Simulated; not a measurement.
# A two-dimensional sheet of W₂N of the M2X type: thickness against lattice constant, part 3 of 3

A grid of calculations on a two-dimensional sheet of W₂N of the M2X type (3 atoms in the cell), to see where the energy is lowest and how it rises around there.

DFT PBE+D3(BJ), scalar-relativistic, plane waves, PAW. Earlier steps stand in the parts before.

## 10. Grid point (2.930 Å, 3.148 Å)

Input file input.yaml:

```yaml
crystal:
  lattice:
    - [2.93, 0.0, 0.0]
    - [-1.465, 2.5374544331, 0.0]
    - [0.0, 0.0, 30.0]
  atoms:
    - { symbol: W, position: [0.3333333333, 0.6666666667, 0.5524666667] }
    - { symbol: W, position: [0.6666666667, 0.3333333333, 0.4475333333] }
    - { symbol: "N", position: [0.0, 0.0, 0.5] }
  periodic: [true, true, false]
basis:
  ecutwfc: 420
kpoints:
  mp_grid: { grid: [18, 18, 1] }
hamiltonian:
  xc: pbe
  pseudopotentials: { kind: paw, paw: { folder: soft_1 } }
  dispersion: d3bj
scf:
  occupations: { method: gaussian, width: 0.1 }
output:
  forces: true
  stress: true
  eigenvalues: true
```

Launch:

```console
> dft run input.yaml --threads 1 --pin off --max-ram 3072MiB --backend cpu --events-out ev --progress --plain --runs-dir out
```

The program printed, cut to the lines that bear on the results:

```text
[...]
SCF converged after 9 iterations
Free energy (F): -21152.848010 eV
[...]
E sigma→0 (E₀):  -21152.842391 eV
Entropy (-TS):   -0.011238 eV (-3.746 meV/atom)
Fermi energy:    -5.274701 eV
[...]
--- Forces (eV/Å), atoms counted from 1 ---
  atom   1  W     -0.00000000    -0.00000000    -2.51296876
  atom   2  W      0.00000000     0.00000000     2.51296876
  atom   3  N     -0.00000000     0.00000000     0.00000000
[...]
--- 2D stress c σ (N/m, compression-positive) ---
      -26.273635      -0.000000      -0.000000
        0.000000     -26.273635       0.000000
        0.000000       0.000000       0.000000
  P = ½ c Tr σ = -26.2736 N/m
--- Band table (eV; the first three rows and the last of 37) ---
[... band rows left out ...]
[...]
```

Wall time 9.4 s (1 thread of Arm Neoverse V2, shared host); peak memory 0.46 GiB.

This gives work function 5.27 eV.

## 11. Grid point (2.654 Å, 2.845 Å)

Input file input.yaml:

```yaml
crystal:
  lattice:
    - [2.654, 0.0, 0.0]
    - [-1.327, 2.2984314217, 0.0]
    - [0.0, 0.0, 30.0]
  atoms:
    - { symbol: W, position: [0.3333333333, 0.6666666667, 0.5474166667] }
    - { symbol: W, position: [0.6666666667, 0.3333333333, 0.4525833333] }
    - { symbol: "N", position: [0.0, 0.0, 0.5] }
  periodic: [true, true, false]
basis:
  ecutwfc: 420
kpoints:
  mp_grid: { grid: [18, 18, 1] }
hamiltonian:
  xc: pbe
  pseudopotentials: { kind: paw, paw: { folder: soft_1 } }
  dispersion: d3bj
scf:
  occupations: { method: gaussian, width: 0.1 }
output:
  forces: true
  stress: true
  eigenvalues: true
```

Launch:

```console
> dft run input.yaml --threads 1 --pin off --max-ram 3072MiB --backend cpu --events-out ev --progress --plain --runs-dir out
```

The program printed, cut to the lines that bear on the results:

```text
[...]
SCF converged after 8 iterations
Free energy (F): -21153.446097 eV
[...]
E sigma→0 (E₀):  -21153.441029 eV
Entropy (-TS):   -0.010136 eV (-3.379 meV/atom)
Fermi energy:    -5.358203 eV
[...]
--- Forces (eV/Å), atoms counted from 1 ---
  atom   1  W      0.00000000    -0.00000000     2.12313186
  atom   2  W     -0.00000000     0.00000000    -2.12313186
  atom   3  N      0.00000000     0.00000000     0.00000000
[...]
--- 2D stress c σ (N/m, compression-positive) ---
       27.894714      -0.000000       0.000000
       -0.000000      27.894714       0.000000
        0.000000       0.000000       0.000000
  P = ½ c Tr σ = 27.8947 N/m
--- Band table (eV; the first three rows and the last of 37) ---
[... band rows left out ...]
[...]
```

Wall time 7.7 s (1 thread of Arm Neoverse V2, shared host); peak memory 0.43 GiB.

This gives work function 5.36 eV.

## 12. The run at (2.764 Å, 2.693 Å)

Input file input.yaml:

```yaml
crystal:
  lattice:
    - [2.764, 0.0, 0.0]
    - [-1.382, 2.3936942161, 0.0]
    - [0.0, 0.0, 30.0]
  atoms:
    - { symbol: W, position: [0.3333333333, 0.6666666667, 0.5448833333] }
    - { symbol: W, position: [0.6666666667, 0.3333333333, 0.4551166667] }
    - { symbol: "N", position: [0.0, 0.0, 0.5] }
  periodic: [true, true, false]
basis:
  ecutwfc: 420
kpoints:
  mp_grid: { grid: [18, 18, 1] }
hamiltonian:
  xc: pbe
  pseudopotentials: { kind: paw, paw: { folder: soft_1 } }
  dispersion: d3bj
scf:
  occupations: { method: gaussian, width: 0.1 }
output:
  forces: true
  stress: true
  eigenvalues: true
  write_density: true
  write_potential: true
  elf: true
  volumetric_format: npy
```

Launch:

```console
> dft run input.yaml --threads 1 --pin off --max-ram 3072MiB --backend cpu --events-out ev --progress --plain --runs-dir out
```

The program printed, cut to the lines that bear on the results:

```text
Warning: RAYON_NUM_THREADS=1 ignored (pool sized by the plan → 1); use --threads N
[...]
[... 4 set-up lines as earlier in the session ...]
[...]
Crystal: 3 atoms, lattice volume = 198.485 Å³
Basis set: ecut = 420 eV, 3875 PW (Γ), exchange–correlation on 40×40×432 points (8 copies of the dense FFT grid, shifted against one another)
Bands: 21, of which v1, the nominal top of the filled ones, is band 17 counted from 1 (16 counted from 0)
[...]
WARN: The input density's exchange-correlation potential varies sharply where the density is thin. Do not read a vacuum level from v_tot or v_xc, or from such a field of the output density. On a cell that repeats whose density bears no net charge and no dipole along the vacuum's axis use [...]
SCF converged after 9 iterations
Free energy (F): -21153.738766 eV
[...]
E sigma→0 (E₀):  -21153.735099 eV
Entropy (-TS):   -0.007334 eV (-2.445 meV/atom)
Fermi energy:    -5.176325 eV
[...]
--- Forces (eV/Å), atoms counted from 1 ---
  atom   1  W      0.00000000     0.00000000     1.80052806
  atom   2  W     -0.00000000     0.00000000    -1.80052806
  atom   3  N      0.00000000     0.00000000     0.00000000
[...]
--- 2D stress c σ (N/m, compression-positive) ---
       10.264672      -0.000000       0.000000
       -0.000000      10.264672       0.000000
        0.000000       0.000000       0.000000
  P = ½ c Tr σ = 10.2647 N/m
--- Band table (eV; the first three rows and the last of 37) ---
[... band rows left out ...]
[...]
```

It took 12 s on 1 thread of Arm Neoverse V2, shared host; peak memory 0.45 GiB.

This gives work function 5.18 eV.

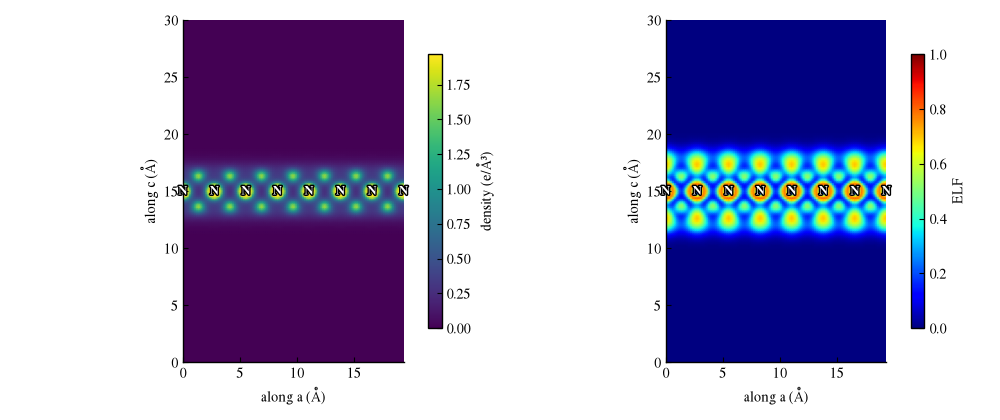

Density (left) and ELF (right) in a lattice plane of the grid's cell (edges 2.76 and 30.00 Å, at 0.000 of the third edge), which holds N. Only atoms in the plane are labelled; the density scale stops at 1.97 e/Å³. Both are smooth fields of the valence electrons: close to the nuclei they are not physical.

The highest ELF values outside the cores: 0.80 in the shell around N, 0.6 Å from N; 0.70 outside the outer layer, 1.9 Å from W; 0.68 between the atoms, 1.5 Å from W.

## 13. Grid point (2.764 Å, 2.845 Å)

Input file input.yaml:

```yaml
crystal:
  lattice:
    - [2.764, 0.0, 0.0]
    - [-1.382, 2.3936942161, 0.0]
    - [0.0, 0.0, 30.0]
  atoms:
    - { symbol: W, position: [0.3333333333, 0.6666666667, 0.5474166667] }
    - { symbol: W, position: [0.6666666667, 0.3333333333, 0.4525833333] }
    - { symbol: "N", position: [0.0, 0.0, 0.5] }
  periodic: [true, true, false]
basis:
  ecutwfc: 420
kpoints:
  mp_grid: { grid: [18, 18, 1] }
hamiltonian:
  xc: pbe
  pseudopotentials: { kind: paw, paw: { folder: soft_1 } }
  dispersion: d3bj
scf:
  occupations: { method: gaussian, width: 0.1 }
output:
  forces: true
  stress: true
  eigenvalues: true
```

Launch:

```console
> dft run input.yaml --threads 1 --pin off --max-ram 3072MiB --backend cpu --events-out ev --progress --plain --runs-dir out
```

The program printed, cut to the lines that bear on the results:

```text
[...]
SCF converged after 9 iterations
Free energy (F): -21153.916395 eV
[...]
E sigma→0 (E₀):  -21153.911452 eV
Entropy (-TS):   -0.009885 eV (-3.295 meV/atom)
Fermi energy:    -5.292162 eV
[...]
--- Forces (eV/Å), atoms counted from 1 ---
  atom   1  W      0.00000000    -0.00000000     0.57385624
  atom   2  W     -0.00000000     0.00000000    -0.57385624
  atom   3  N     -0.00000000     0.00000000     0.00000000
[...]
--- 2D stress c σ (N/m, compression-positive) ---
        2.961698       0.000000       0.000000
        0.000000       2.961698       0.000000
        0.000000       0.000000       0.000000
  P = ½ c Tr σ = 2.9617 N/m
--- Band table (eV; the first three rows and the last of 37) ---
[... band rows left out ...]
[...]
```

Run time: 8.7 s. Hardware: 1 thread of Arm Neoverse V2, shared host; peak memory 0.45 GiB.

This gives work function 5.29 eV.

## 14. The map

49 points were computed. Energies in meV/atom, from the lowest computed point:

| thickness: height of W1 above W2, all heights scaled alike (Å) ↓, lattice constant a of the sheet (both vectors scaled alike) (Å) → | 2.598 | 2.654 | 2.709 | 2.764 | 2.819 | 2.875 | 2.930 |
| --- | --- | --- | --- | --- | --- | --- | --- |
| 3.148 | 245 | 115 | 61 | 67 | 124 | 227 | 363 |
| 3.072 | 240 | 98 | 33 | 30 | 79 | 174 | 304 |
| 2.996 | 255 | 100 | 22 | 7 | 46 | 132 | 254 |
| 2.920 | 293 | 121 | 29 | 0 | 26 | 100 | 211 |
| 2.845 | 356 | 164 | 53 | 7 | 18 | 78 | 177 |
| 2.769 | 444 | 229 | 95 | 29 | 22 | 66 | 151 |
| 2.693 | 559 | 315 | 155 | 67 | 40 | 66 | 136 |

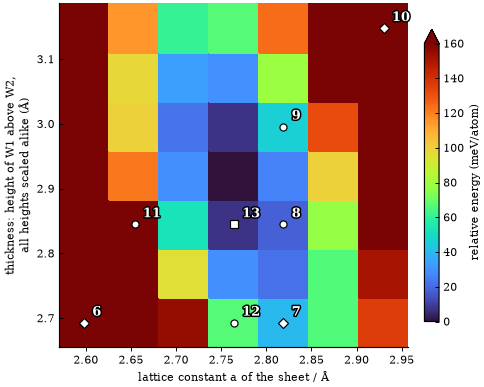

The map; numbers mark the steps of this session that print a point's run. Drawn: one coloured cell a grid point, one colour for all values above the top of the scale.

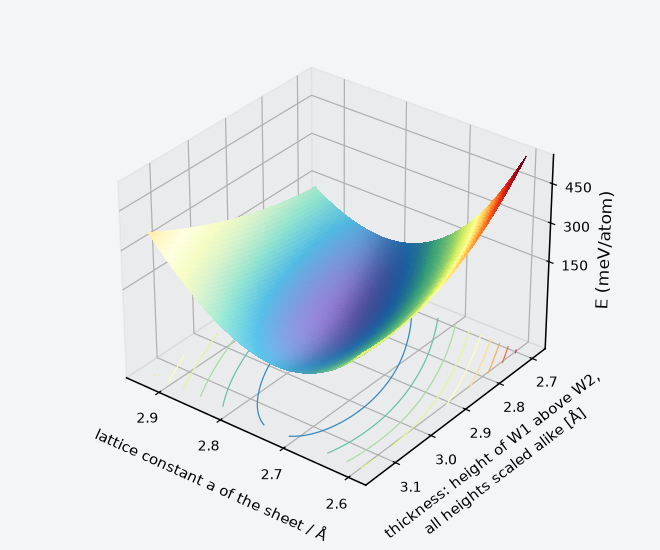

The same map in relief. The picture shows a relief with its contours projected below, the highest walls cut off. Between grid points the surface is interpolated.

Geometry at the lowest point:

```xyz
3
Lattice="2.764 0.000 0.000 -1.382 2.394 0.000 0.000 0.000 30.000" Properties=species:S:1:pos:R:3 pbc="T T T"
W     0.000    1.596   16.460
W     1.382    0.798   13.540
N     0.000    0.000   15.000
```

On the same grid, work function of the top face (eV):

```csv
"thickness: height of W1 above W2, all heights scaled alike (Å) ↓, lattice constant a of the sheet (both vectors scaled alike) (Å) →",2.598,2.654,2.709,2.764,2.819,2.875,2.930
3.148,5.43,5.41,5.39,5.37,5.35,5.32,5.27
3.072,5.42,5.39,5.37,5.36,5.33,5.29,5.25
2.996,5.42,5.38,5.36,5.34,5.30,5.26,5.22
2.920,5.41,5.37,5.34,5.31,5.28,5.24,5.19
2.845,5.41,5.36,5.33,5.29,5.24,5.19,5.14
2.769,5.37,5.33,5.29,5.23,5.18,5.14,5.11
2.693,5.32,5.27,5.22,5.18,5.14,5.11,5.08
```

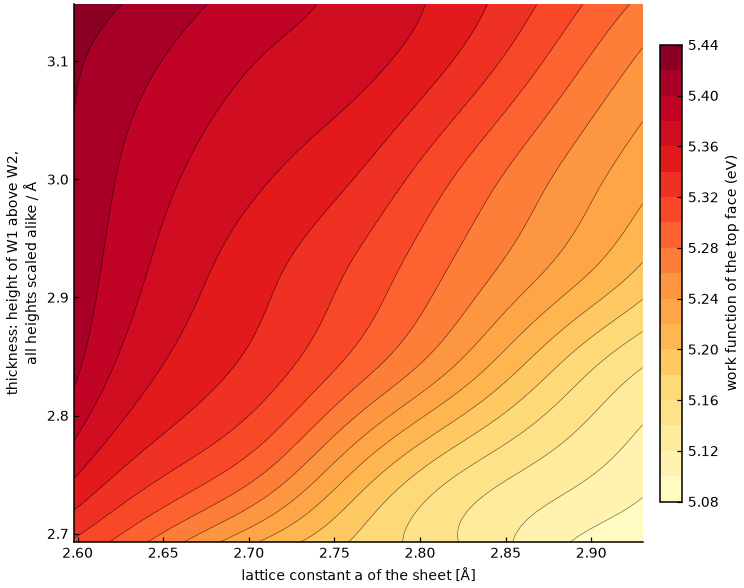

The work function of the top face over the grid. In the figure: filled contours.

## 15. Summary of results

What follows sums up all 3 parts.

| quantity | value |
| --- | --- |
| lowest point | (2.764 Å, 2.920 Å) |
| highest computed point | (2.598 Å, 2.693 Å), 559 meV/atom above the lowest |
| lowest point against the relaxed sheet | +0.000 eV |
| work function of the top face (eV) | 5.08 at (2.930 Å, 2.693 Å) to 5.43 at (2.598 Å, 3.148 Å); 5.31 at the lowest point |
| time for all points | 7.3 min on 1 thread, shared host |

What this shows: The lowest computed point is at (2.764 Å, 2.920 Å). No other kind of well shows on this grid. The highest computed point, (2.598 Å, 2.693 Å), lies 559 meV/atom above the lowest. Round the minimum the valley is somewhat tilted: raising the first coordinate shifts the best value of the second coordinate downwards (coupling k₁₂/√(k₁₁k₂₂) about 0.5). The runs treat W without spin-orbit coupling. The final runs have no spin polarisation, so a magnetic state may lie lower.
